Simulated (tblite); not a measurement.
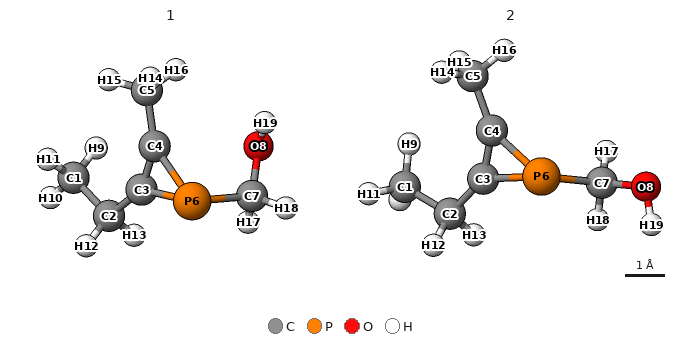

Two geometries of C6H11OP, drawn at one scale. One is the start of a relaxation, the other its converged end. The picture is a ball-and-stick view, seen at a tilt.

All numbers below come from GFN2-xTB geometry optimisation, gas phase in tblite. 

> Which of the two is the end point?

Structure 1 is the relaxed one. The atom that moves furthest after the best rigid fit is H19 (2.95 Å). Largest moves by element: H 2.95 Å, O 1.98 Å, P 0.74 Å, C 0.57 Å. Some distances before and after: P6–C7 1.865 → 1.912 Å, C3–C4 1.354 → 1.309 Å, C1–C2 1.483 → 1.526 Å, C2–H12 1.133 → 1.094 Å. Bond angles that change, for instance: C4–P6–C7 118.5° → 99.2°, C3–P6–C7 112.4° → 99.8°, H14–C5–H16 103.8° → 108.4°. Among other motions, torsion angles change about P6–C7 by about 115°, C4–C5 by about 65°, C1–C2 by about 40°. The energy falls by 81.8 kJ/mol in 267 geometry steps.

Timing: the GFN2-xTB geometry optimisation behind this (19 atoms in its input) needed 2 s of wall time on one thread of Arm Neoverse V1, with a peak memory of 0.18 GiB. The host was shared, so the time is rough.
